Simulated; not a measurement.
# Au(111) with 4 layers of random Au-Mo, 2x2: scattering by chemical disorder

How strongly does chemical disorder scatter in Au(111) with 4 layers of random Au-Mo, 2x2?

Program: an electronic-structure code. Level of theory: plane-wave DFT, PBE, PAW files; ballistic transport by layer matching (Landauer), zero bias; PAW set soft_1. Results are calculated unless marked as measured.

### Step 1. Set-up

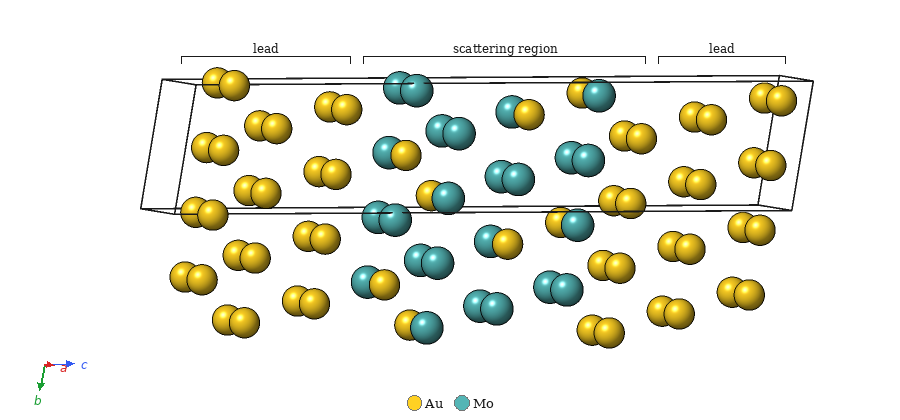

The cell as given, from the side, with the c axis across the page (gold yellow, molybdenum teal). 1×2×1 cells are drawn.

The cell holds 40 atoms: 28 Au and 12 Mo. Its edges and angles: a = 5.768 Å, b = 5.768 Å, c = 23.605 Å, α = 93.5°, β = 86.5°, γ = 120.0°. It derives from Au. Regions: lead, 24 atoms (24 Au); scattering region, 16 atoms (12 Mo and 4 Au). The structure is stacked along c, and the current runs across the ab planes.

### Step 2. With 4 alloy layers

In 4 layers a share of 0.75 of the sites is given to Mo at random. The layers about the cell's end stay perfect and serve as the lead. Disorder leaves little or no symmetry, which makes such runs dear. Energies from -0.05 to 0.05 eV in steps of 0.05 eV are too few for the program's thermal sum, so it prints no conductance; for a metal the transmission near the Fermi level serves, at a fraction of the cost.

Contents of input.yaml:

```yaml
crystal:
  lattice:
    - [5.7675164607, 0.0, 0.0]
    - [-2.8837582304, 4.9948157718, 0.0]
    - [1.4418791152, -0.8324692953, 23.5457873532]
  atoms:
    - { symbol: Au, position: [0.9916666667, 0.0083333333, 0.05] }
    - { symbol: Au, position: [0.9916666667, 0.5083333333, 0.05] }
    - { symbol: Au, position: [0.4916666667, 0.0083333333, 0.05] }
    - { symbol: Au, position: [0.4916666667, 0.5083333333, 0.05] }
    - { symbol: Au, position: [0.1416666667, 0.3583333333, 0.15] }
    - { symbol: Au, position: [0.1416666667, 0.8583333333, 0.15] }
    - { symbol: Au, position: [0.6416666667, 0.3583333333, 0.15] }
    - { symbol: Au, position: [0.6416666667, 0.8583333333, 0.15] }
    - { symbol: Au, position: [0.2916666667, 0.2083333333, 0.25] }
    - { symbol: Au, position: [0.2916666667, 0.7083333333, 0.25] }
    - { symbol: Au, position: [0.7916666667, 0.2083333333, 0.25] }
    - { symbol: Au, position: [0.7916666667, 0.7083333333, 0.25] }
    - { symbol: Mo, position: [0.9416666667, 0.0583333333, 0.35] }
    - { symbol: Au, position: [0.9416666667, 0.5583333333, 0.35] }
    - { symbol: Mo, position: [0.4416666667, 0.0583333333, 0.35] }
    - { symbol: Mo, position: [0.4416666667, 0.5583333333, 0.35] }
    - { symbol: Mo, position: [0.0916666667, 0.4083333333, 0.45] }
    - { symbol: Au, position: [0.0916666667, 0.9083333333, 0.45] }
    - { symbol: Mo, position: [0.5916666667, 0.4083333333, 0.45] }
    - { symbol: Mo, position: [0.5916666667, 0.9083333333, 0.45] }
    - { symbol: Mo, position: [0.2416666667, 0.2583333333, 0.55] }
    - { symbol: Mo, position: [0.2416666667, 0.7583333333, 0.55] }
    - { symbol: Au, position: [0.7416666667, 0.2583333333, 0.55] }
    - { symbol: Mo, position: [0.7416666667, 0.7583333333, 0.55] }
    - { symbol: Mo, position: [0.8916666667, 0.1083333333, 0.65] }
    - { symbol: Mo, position: [0.8916666667, 0.6083333333, 0.65] }
    - { symbol: Au, position: [0.3916666667, 0.1083333333, 0.65] }
    - { symbol: Mo, position: [0.3916666667, 0.6083333333, 0.65] }
    - { symbol: Au, position: [0.0416666667, 0.4583333333, 0.75] }
    - { symbol: Au, position: [0.0416666667, 0.9583333333, 0.75] }
    - { symbol: Au, position: [0.5416666667, 0.4583333333, 0.75] }
    - { symbol: Au, position: [0.5416666667, 0.9583333333, 0.75] }
    - { symbol: Au, position: [0.1916666667, 0.3083333333, 0.85] }
    - { symbol: Au, position: [0.1916666667, 0.8083333333, 0.85] }
    - { symbol: Au, position: [0.6916666667, 0.3083333333, 0.85] }
    - { symbol: Au, position: [0.6916666667, 0.8083333333, 0.85] }
    - { symbol: Au, position: [0.8416666667, 0.1583333333, 0.95] }
    - { symbol: Au, position: [0.8416666667, 0.6583333333, 0.95] }
    - { symbol: Au, position: [0.3416666667, 0.1583333333, 0.95] }
    - { symbol: Au, position: [0.3416666667, 0.6583333333, 0.95] }
kpoints:
  mp_grid: { grid: [5, 5, 1] }
hamiltonian:
  xc: pbe
  pseudopotentials: { kind: paw, paw: { folder: soft_1 } }
scf:
  occupations: { method: fermi_dirac, width: 0.1 }
output:
  transmission:
    leads: [[0, 4]]
    kmesh: [10, 10]
    e_range: [-0.05, 0.05]
    de: 0.05
  write_potential: true
  write_density: true
  volumetric_format: npy
```

Run with:

```
$ dft run input.yaml --threads 4 --pin off --max-ram 15360MiB --backend cpu --events-out ev --progress --plain --runs-dir out
```

Numbers of over 12 decimals in the logs are rounded to 6 here.

The log of the run:

```text
Engine: dft, aarch64-unknown-linux-gnu
Pseudopotentials: kind: paw
Pseudopotential: Au, paw, valence charge 19, recommended cutoff 420 eV (normal), soft_1/Au.paw
Pseudopotential: Mo, paw, valence charge 14, recommended cutoff 420 eV (normal), soft_1/Mo.paw
Functional definition: PBE
  parameter kappa = 0.804
  parameter beta = 0.066725
  exchange = pbe_x(kappa = kappa, mu = beta*pi^2/3)
  correlation = pbe_c(beta = beta)
Crystal: 40 atoms, lattice volume = 678.300 Å³
Basis set: ecut = 420 eV, 13321 PW (Γ)
Bands: 420, of which v1, the nominal top of the filled ones, is band 350 counted from 1 (349 counted from 0)
Symmetry: 2 space group operations
Space group: C2 (ITA 5), of the structure as read, at distance tolerance 8.8e-5 Å
k-points: 9 of 25 (time reversal used)
Non-local potential: Au, projectors of the file, l = 0: 3, l = 1: 2, l = 2: 2, l = 3: 1
Non-local potential: Mo, projectors of the file, l = 0: 3, l = 1: 2, l = 2: 2, l = 3: 1
PAW form: soft (Blöchl's): semilocal exchange-correlation on the pseudo side does not see the compensation charge
PAW one-centre angular grid: Au, 590 points (default); XC on 64 Gauss nodes
PAW one-centre angular grid: Mo, 590 points (default); XC on 64 Gauss nodes
Initial density: superposition of atomic densities (chi_scale 0.1, normalization cell, long waves of neutral atoms (reshape's long-wave potential 12.65 eV rms, cloud 2.90 Å wide))
Initial wavefunctions: pseudopotential atomic-orbital guess
Functional: x = pbe(κ = 0.804, μ = 0.219515), c = pbe(β = 0.066725)
SCF iter   1: F=—  HF=-427769.563500 eV  |F-HF|=—  |Δ(HF+E_count)|=         —  Δρ=1.86e-1  dr2=4.56e3  ethr=3.10e-3  ⟨swp⟩=4.6  Hψ=10927  notcnv=0  defer=164
preconditioner: auto → Kerker (q_TF=auto, 2.743 Å⁻¹)  [metal: Δε(μ)=0.003 eV  Ē_g=6.532 eV  σ=0.100 eV  W_gap=0.01  n_scr=250 (ndim 8)  ℏωp=27.8 eV  f_vac=0.000  D(μ)=60.38/eV (n_scr^D=766)]
SCF iter   2: F=—  HF=-427729.123759 eV  |F-HF|=—  |Δ(HF+E_count)|=    4.04e1  Δρ=9.79e-2  dr2=1.77e3  ethr=3.10e-3  ⟨swp⟩=2.2  Hψ=7521  notcnv=0  defer=245
SCF iter   3: F=—  HF=-427706.645648 eV  |F-HF|=—  |Δ(HF+E_count)|=    2.25e1  Δρ=3.23e-2  dr2=3.39e2  ethr=3.10e-3  ⟨swp⟩=2.2  Hψ=6303  notcnv=0  defer=256
SCF iter   4: F=—  HF=-427701.873330 eV  |F-HF|=—  |Δ(HF+E_count)|=    4.77e0  Δρ=1.58e-2  dr2=8.09e1  ethr=3.10e-3  ⟨swp⟩=2.7  Hψ=5576  notcnv=0  defer=272
SCF iter   5: F=—  HF=-427700.755901 eV  |F-HF|=—  |Δ(HF+E_count)|=    1.12e0  Δρ=5.22e-3  dr2=2.13e0  ethr=3.10e-3  ⟨swp⟩=2.7  Hψ=4345  notcnv=0  defer=260
SCF iter   6: F=—  HF=-427700.686632 eV  |F-HF|=—  |Δ(HF+E_count)|=   6.93e-2  Δρ=1.72e-3  dr2=5.36e-1  ethr=3.05e-4  ⟨swp⟩=1.8  Hψ=4002  notcnv=0  defer=254
SCF iter   7: F=—  HF=-427700.674144 eV  |F-HF|=—  |Δ(HF+E_count)|=   1.25e-2  Δρ=4.33e-4  dr2=1.13e-2  ethr=7.66e-5  ⟨swp⟩=1.0  Hψ=3525  notcnv=0  defer=254
SCF iter   8: F=—  HF=-427700.673539 eV  |F-HF|=—  |Δ(HF+E_count)|=   6.05e-4  Δρ=1.50e-4  dr2=2.06e-3  ethr=1.62e-6  ⟨swp⟩=1.1  Hψ=3526  notcnv=0  defer=254
SCF iter   9: F=—  HF=-427700.673475 eV  |F-HF|=—  |Δ(HF+E_count)|=   6.39e-5  Δρ=4.60e-5  dr2=2.00e-4  ethr=2.94e-7  ⟨swp⟩=1.0  Hψ=3525  notcnv=0  defer=254
SCF iter  10: F=—  HF=-427700.673447 eV  |F-HF|=—  |Δ(HF+E_count)|=   2.79e-5  Δρ=1.24e-5  dr2=1.49e-5  ethr=2.86e-8  ⟨swp⟩=1.1  Hψ=3526  notcnv=0  defer=254
SCF iter  11: F=—  HF=-427700.673822 eV  |F-HF|=—  |Δ(HF+E_count)|=   3.74e-4  Δρ=4.94e-6  dr2=3.27e-6  ethr=2.12e-9  ⟨swp⟩=1.0  Hψ=3780  notcnv=0  defer=254
SCF iter  12: F=-427700.673821 eV  HF=-427700.673821 eV  |F-HF|=6.76e-8  |Δ(HF+E_count)|=   8.34e-8  Δρ=1.36e-6  dr2=7.46e-8  ethr=1.43e-11  ⟨swp⟩=9.0  Hψ=14336  notcnv=0
SCF 1 converged in 12 iterations: F = -427700.673821 eV  dr2 = 7.46e-8
  greatest PAW one-centre occupation: 1.000 electrons in one spin orbital (limit 2), on the Au atom at site 22 (counted from 0), in its partial waves of l = 0
transmission: 183 of 1768 steps passed
transmission: 360 of 1768 steps passed
[...]
transmission: 1768 of 1768 steps passed
SCF converged after 12 iterations
Free energy (F): -427700.673821 eV
Harris-Foulkes:  -427700.673821 eV  (|F-HF|=6.76e-8)
Internal energy: -427699.847410 eV  (E = F + TS)
E sigma→0 (E₀):  -427700.260615 eV
Entropy (-TS):   -0.826412 eV (-20.660 meV/atom)
Fermi energy:    20.238870 eV
--- Per-component energies (eV) ---
  E_band       = -6837.388865
  E_kinetic    = 21208.042568
  E_local      = -74537.683522  (includes V_loc(G=0)·N_el)
  E_nonlocal   = 4512.115091
  E_hartree    = 32458.530422
  E_xc         = -8138.319972
  E_vxc        = -9952.063347  (∫ρ·V_xc dr)
  E_paw        = -311011.928983  (= ΣΔE_a)
  E_vpaw       = -12984.888994  (= ΣTr[D̂ρ^β])
  E_aug_tail   = 0.048070  (compensation charges beyond the density's cutoff)
  E_ewald      = -92190.651082
  E_smearing   = -0.826412  (= −TS)
  E_closure    = 0.000000  (closes the sum)
  Σ components = -427700.673821   (vs F -427700.673821, Δ=0.00e0)
--- Band table (eV; the first three rows and the last of 9) ---
  k-point 0: bands = [... 346 lower, 20.4367, 20.5998, 20.6404, 20.7424, 20.8279, 20.8865, 21.0033, 21.0191, ... 66 higher]
  k-point 1: bands = [... 346 lower, 20.1155, 20.1922, 20.2407, 20.3351, 20.3937, 20.4516, 20.4937, 20.6012, ... 66 higher]
  k-point 2: bands = [... 346 lower, 19.9740, 20.0150, 20.0410, 20.1050, 20.1589, 20.2752, 20.3131, 20.3764, ... 66 higher]
  k-point 8: bands = [... 346 lower, 20.0045, 20.0291, 20.0409, 20.0708, 20.1605, 20.2734, 20.3123, 20.4056, ... 66 higher]
--- Transmission ---
  basis      : 253 plane waves across, 34 finite elements along
  points     : 52, standing for a mesh of 10 x 10
  energies   : 3 from -0.050000 to 0.050000 eV about the Fermi level, 0.050000 eV apart; the leads are filled to 0.000000 eV, and channels, transmission and decay are at 0.000000 eV
  crystal 0  : Au4, at the sites [0, 4], period 2.3546 Å, over 14.13 Å; its Hamiltonian steps by up to 20.9 meV
    offset         : up to 0.0000 Å between an atom of the period and one for which it stands
    channels       : 3.210000e0 a spin
    conductance    : none, the energies end too early or step too widely for 300 K: set another output.transmission.e_range or a lower de, or, where they end at an eighth of basis.ecutwfc, a higher one
  junction   : crystal 0 to crystal 0, 0.70 to 21.89 Å
    transmission   : 1.248997e0 a spin
    conductance    : none, the energies end too early or step too widely for 300 K: set another output.transmission.e_range or a lower de, or, where they end at an eighth of basis.ecutwfc, a higher one
```

Run time: 11 min. Hardware: 4 threads of Arm Neoverse V1, shared host; peak memory 5.6 GiB; 37 min of CPU time.

In the SCF lines HF is the Harris–Foulkes energy and dr2 the Hartree energy of the density residual, in eV; the loop may stop once dr2 is under the threshold and the program's other checks hold. Hψ counts applications of the Hamiltonian.

This step gave:

* free energy: -427700.6738 eV
* energy at zero smearing: -427700.2606 eV
* Fermi energy: 20.24 eV
* cell area: 28.81 Å²
* transmission per spin nearest the Fermi level: 1.249
* open channels per spin nearest the Fermi level: 3.21
* step of the lead's potential: 20.9 meV

Per spin. Table of transmission, zone mean by energy, zero at the Fermi level:

```tsv
energy (eV)	transmission, zone mean
-0.0500	1.18
0.0000	1.25
0.0500	1.25
```

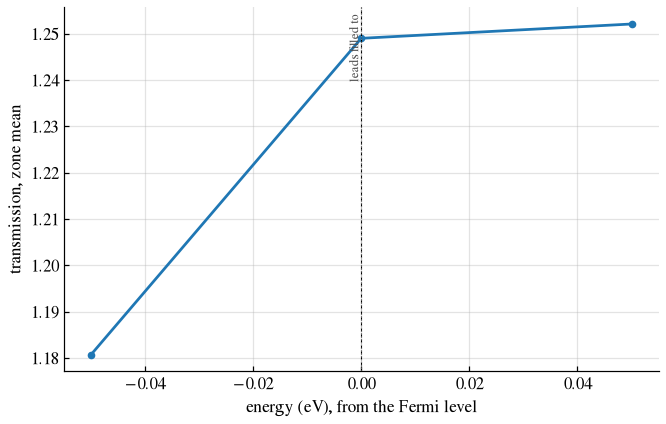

Transmission, zone mean against energy.

Per spin. The open channels, zone mean, lead stays at 3.21 for energy from -0.05 to 0.05 eV.

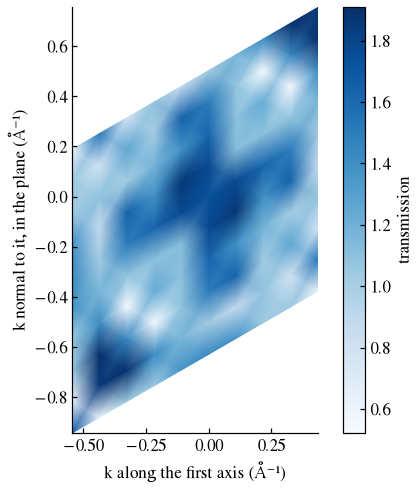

Transmission over k1 and k2. At 0.0000 eV from the Fermi level.

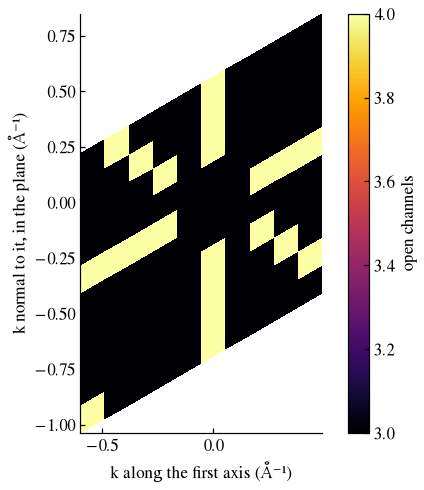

Open channels over k1 and k2. At 0.0000 eV from the Fermi level.

Over the solved energies the transmission per spin lies between 1.18 and 1.25, out of 3.21 channels of the lead on average (up to 3.21).

(Part 1 of 2 ends here.)

[Logs are printed without paths, hosts, clocks, repeated set-up lines and the standing remarks that a program may print on its own settings, such as how far it seeks lower states.]

[Hosts, paths, dates, database ids (printed as entryN), source tags and the programs' standing remarks are cut or masked in the printed files.]
